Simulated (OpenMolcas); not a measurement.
Run report: MoH₄O₄, single-point calculation (part 1 of 3)

System: MoH₄O₄ (Mo(OH)4), multiplicity 3, SMILES [OH][Mo]([OH])([OH])[OH].
Method: CASPT2/ANO-RCC-VDZ, DKH2 (OpenMolcas 26.06).

The geometry comes from this level: GFN2-xTB.

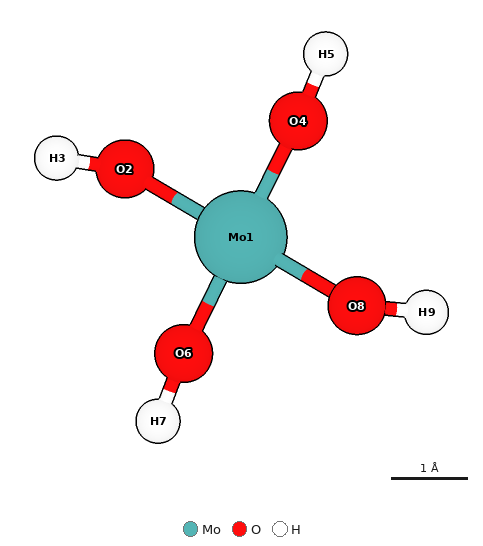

Fig. 1: The structure as given in the input (ball-and-stick view, seen at a tilt; atoms are numbered from 1 in the order of the input). Sticks mark near contacts. Bond lengths as drawn: H–O 0.96 Å and Mo–O 1.73 to 1.94 Å.

### Input
```
>>> EXPORT MOLCAS_PRINT=2

&gateway
  coord
  9
  angstrom
  Mo      -0.003440       0.007930       0.000350
  O        0.334490       1.396380       1.306720
  H       -0.077320       1.642960       2.137370
  O        1.453340      -0.791730       0.488270
  H        2.271670      -1.181250       0.810220
  O       -1.462540       0.799580      -0.490440
  H       -2.283910       1.167710      -0.828560
  O       -0.343100      -1.383020      -1.312140
  H        0.110810      -1.658550      -2.111780
  basis=ANO-RCC-VDZ
  group=NoSym
  ricd

&seward

&rasscf
  fileorb=$CurrDir/step2.RasOrb
  spin=3
  nactel=2 0 0
  inactive=38
  ras2=5
  orblisting=NoCore
  orbappear=Compact

&caspt2
  ipea=0
  imaginary=0.2
```

Machine: 1 thread of Arm Neoverse V2, 24 GiB of memory available, shared host.

Run as:
```bash
export MOLCAS_MEM=1860
pymolcas step9.inp > step9.log
```

### The program's output
```
--- Start Module: gateway ---

                                              &GATEWAY

                       available to each process: 1.9 GB of memory, 1 thread

++    Symmetry information:
      ---------------------

                    Character Table for C1

                             E
                    a        1  x, y, xy, Rz, z, xz, Ry, yz, Rx, I
--

++    Basis set information:
      ----------------------

      Basis set label: MO.ANO-RCC...6S5P3D.

      Electronic valence basis set:
      ------------------
      Associated Effective Charge  42.000000 au
      Associated Actual Charge     42.000000 au
      Nuclear Model: Point charge

      Shell  nPrim  nBasis  Cartesian Spherical Contaminant
         s      21       6        X
         p      18       5        X
         d      13       3                 X

      Basis set label: O.ANO-RCC...3S2P.

      Electronic valence basis set:
      ------------------
      Associated Effective Charge   8.000000 au
      Associated Actual Charge      8.000000 au
      Nuclear Model: Point charge

      Shell  nPrim  nBasis  Cartesian Spherical Contaminant
         s      14       3        X
         p       9       2        X

      Basis set label: H.ANO-RCC...2S.

      Electronic valence basis set:
      ------------------
      Associated Effective Charge   1.000000 au
      Associated Actual Charge      1.000000 au
      Nuclear Model: Point charge

      Shell  nPrim  nBasis  Cartesian Spherical Contaminant
         s       8       2        X

      Basis set label: O.ANO-RCC...3S2P.

      Electronic valence basis set:
      ------------------
      Associated Effective Charge   8.000000 au
      Associated Actual Charge      8.000000 au
      Nuclear Model: Point charge

      Shell  nPrim  nBasis  Cartesian Spherical Contaminant
         s      14       3        X
         p       9       2        X

      Basis set label: H.ANO-RCC...2S.

      Electronic valence basis set:
      ------------------
      Associated Effective Charge   1.000000 au
      Associated Actual Charge      1.000000 au
      Nuclear Model: Point charge

      Shell  nPrim  nBasis  Cartesian Spherical Contaminant
         s       8       2        X

      Basis set label: O.ANO-RCC...3S2P.

      Electronic valence basis set:
      ------------------
      Associated Effective Charge   8.000000 au
      Associated Actual Charge      8.000000 au
      Nuclear Model: Point charge

      Shell  nPrim  nBasis  Cartesian Spherical Contaminant
         s      14       3        X
         p       9       2        X

      Basis set label: H.ANO-RCC...2S.

      Electronic valence basis set:
      ------------------
      Associated Effective Charge   1.000000 au
      Associated Actual Charge      1.000000 au
      Nuclear Model: Point charge

      Shell  nPrim  nBasis  Cartesian Spherical Contaminant
         s       8       2        X

      Basis set label: O.ANO-RCC...3S2P.

      Electronic valence basis set:
      ------------------
      Associated Effective Charge   8.000000 au
      Associated Actual Charge      8.000000 au
      Nuclear Model: Point charge

      Shell  nPrim  nBasis  Cartesian Spherical Contaminant
         s      14       3        X
         p       9       2        X

      Basis set label: H.ANO-RCC...2S.

      Electronic valence basis set:
      ------------------
      Associated Effective Charge   1.000000 au
      Associated Actual Charge      1.000000 au
      Nuclear Model: Point charge

      Shell  nPrim  nBasis  Cartesian Spherical Contaminant
         s       8       2        X
--

++    Molecular structure info:
      -------------------------

                    ************************************************
                    **** Cartesian Coordinates / bohr, angstrom ****
                    ************************************************

     Center  Label                x              y              z                     x              y              z
        1      MO1             -0.006501       0.014986       0.000661             -0.003440       0.007930       0.000350
        2      O2               0.632094       2.638776       2.469343              0.334490       1.396380       1.306720
        3      H3              -0.146114       3.104744       4.039044             -0.077320       1.642960       2.137370
        4      O4               2.746415      -1.496153       0.922697              1.453340      -0.791730       0.488270
        5      H5               4.292834      -2.232239       1.531094              2.271670      -1.181250       0.810220
        6      O6              -2.763800       1.510987      -0.926797             -1.462540       0.799580      -0.490440
        7      H7              -4.315964       2.206652      -1.565751             -2.283910       1.167710      -0.828560
        8      O8              -0.648365      -2.613529      -2.479585             -0.343100      -1.383020      -1.312140
        9      H9               0.209401      -3.134205      -3.990686              0.110810      -1.658550      -2.111780

                    ***************************************
                    *    InterNuclear Distances / bohr    *
                    ***************************************

               1 MO1           2 O2            3 H3            4 O4            5 H5            6 O6
    1 MO1      0.000000
    2 O2       3.658752        0.000000
    3 H3       5.086712        1.812925        0.000000
    4 O4       3.272954        4.894905        6.264710        0.000000
    5 H5       5.086897        6.165072        7.380885        1.817521        0.000000
    6 O6       3.271223        4.933333        5.835403        6.544156        8.357575        0.000000
    7 H7       5.082178        6.399375        7.043292        8.353462       10.168855        1.816983
    8 O8       3.670518        7.329268        8.685818        4.934428        6.375451        4.888543
    9 H9       5.088700        8.673981       10.174844        5.767234        6.926617        6.309132

               7 H7            8 O8            9 H9
    7 H7       0.000000
    8 O8       6.125400        0.000000
    9 H9       7.408373        1.813916        0.000000

                    *******************************************
                    *    InterNuclear Distances / angstrom    *
                    *******************************************

               1 MO1           2 O2            3 H3            4 O4            5 H5            6 O6
    1 MO1      0.000000
    2 O2       1.936128        0.000000
    3 H3       2.691772        0.959358        0.000000
    4 O4       1.731973        2.590272        3.315142        0.000000
    5 H5       2.691870        3.262416        3.905796        0.961791        0.000000
    6 O6       1.731057        2.610607        3.087962        3.463018        4.422638        0.000000
    7 H7       2.689373        3.386404        3.727149        4.420462        5.381126        0.961506
    8 O8       1.942354        3.878482        4.596337        2.611187        3.373744        2.586905
    9 H9       2.692824        4.590073        5.384295        3.051889        3.665408        3.338649

               7 H7            8 O8            9 H9
    7 H7       0.000000
    8 O8       3.241422        0.000000
    9 H9       3.920342        0.959883        0.000000
--

            Nuclear Potential Energy            524.95182664 au

--- Stop Module: gateway /rc=_RC_ALL_IS_WELL_ ---
--- Module gateway spent 3 seconds ---

--- Start Module: seward ---

                                              &SEWARD

                       available to each process: 1.9 GB of memory, 1 thread

               SEWARD will generate:
                  Multipole Moment integrals up to order  2
                  Kinetic Energy integrals
                  Nuclear Attraction integrals (point charge)
                  One-Electron Hamiltonian integrals
                  Velocity integrals
                  Relativistic Douglas-Kroll-Hess integrals:
                    - Parametrization         : EXP
                    - DKH order of Hamiltonian: 2
                    - DKH order of Properties : 0
                         - multipole moment operators
                         - electric potential operators
                         - contact operators
                  Orbital angular momentum around ( -0.0068   0.0124  -0.0009 )
                  Velocity quadrupole around ( -0.0068   0.0124  -0.0009 )
                  Atomic mean-field integrals
                  RI decomposed two-electron repulsion integrals stored Cholesky style
                   - acCD auxiliary basis
                   - CD Threshold:   1.00E-04

                   Integrals are discarded if absolute value <: 1.00E-14
                   Integral cutoff threshold is set to       <: 1.00E-16

            Nuclear Potential Energy            524.95182664 au

      Basis set specifications :
      Symmetry species         a
      Basis functions           80

--- Stop Module: seward /rc=_RC_ALL_IS_WELL_ ---
--- Module seward spent 2 seconds ---

--- Start Module: rasscf ---

                                              &RASSCF

                       available to each process: 1.9 GB of memory, 1 thread

      Header of the ONEINT file:
      --------------------------

      OrdInt status: non-squared

      Cartesian coordinates in angstrom:
      -----------------------------------------------------
      No.  Label        X            Y            Z
      -----------------------------------------------------
       1   MO1       -0.00344000   0.00793000   0.00035000
       2   O2         0.33449000   1.39638000   1.30672000
       3   H3        -0.07732000   1.64296000   2.13737000
       4   O4         1.45334000  -0.79173000   0.48827000
       5   H5         2.27167000  -1.18125000   0.81022000
       6   O6        -1.46254000   0.79958000  -0.49044000
       7   H7        -2.28391000   1.16771000  -0.82856000
       8   O8        -0.34310000  -1.38302000  -1.31214000
       9   H9         0.11081000  -1.65855000  -2.11178000
      -----------------------------------------------------
      Nuclear repulsion energy =  524.95182664

++    Wave function specifications:
      -----------------------------

      Number of closed shell electrons          76
      Number of electrons in active shells       2
      Max number of holes in RAS1 space          0
      Max nr of electrons in RAS3 space          0
      Number of inactive orbitals               38
      Number of active orbitals                  5
      Number of secondary orbitals              37
      Spin quantum number                      1.0
      State symmetry                             1
--

++    Orbital specifications:
      -----------------------

      Symmetry species                           1
                                                 a
      Frozen orbitals                            0
      Inactive orbitals                         38
      Active orbitals                            5
      RAS1 orbitals                              0
      RAS2 orbitals                              5
      RAS3 orbitals                              0
      Secondary orbitals                        37
      Deleted orbitals                           0
      Number of basis functions                 80
--

++    CI expansion specifications:
      ----------------------------

      Number of CSFs                            10
      Number of determinants                    10
      Number of root(s) required                 1
      Root chosen for geometry opt.              1
      CI root used                               1

      highest root included in the CI            1
      max. size of the explicit Hamiltonian     10
--

++    Optimization specifications:
      ----------------------------

      RASSCF algorithm: LK RI/DF
      Maximum number of macro iterations       200
      Maximum number of SX iterations          100
      Threshold for RASSCF energy            1.000E-08
      Threshold for max MO rotation          1.000E-01
      Threshold for max BLB element          1.000E-04
      Level shift parameter                  5.000E-01
      Make Quasi-Newton update
--

      The MO-coefficients are taken from the file:
      step2.RasOrb
      Title: RASSCF average (pseudo-natural) orbitals

      Total molecular charge    0.00

      ************************************************************************************************************************
      *                                            Wave function control section                                             *
      ************************************************************************************************************************

                                         RASSCF iterations: Energy and convergence statistics
                                         ----------------------------------------------------
```

The OpenMolcas run behind this (9 atoms in its input) took 11 s (wall time) on one thread of Arm Neoverse V2. The machine was shared, so the time is rough.
